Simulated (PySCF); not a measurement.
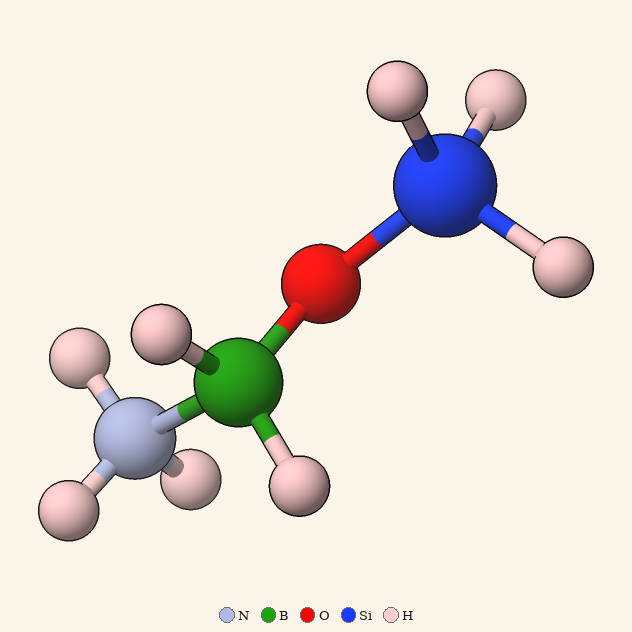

The picture comes from a calculation with PySCF.

A ball-and-stick model of a molecule. Every bond is drawn as one stick, whatever its order.

Give the formula.

BH₈NOSi, 12 atoms: 1 boron, 8 hydrogen, 1 nitrogen, 1 oxygen and 1 silicon.

Name some functional groups or characteristic bonds that it holds.

Among them: Si–H bond, Si–O bond, B–H bond.

Count the bonded pairs by element.

3 N–H, 3 Si–H, 2 B–H, 1 B–N, 1 B–O, 1 O–Si.

Give the symmetry (Schoenflies symbol).

Cs.

Does it have rings?

It has no ring.

Timing: the PBE0-D3(BJ)/def2-SVP geometry optimisation behind this (12 atoms in its input) needed 23 s of wall time on one thread (processor not recorded).
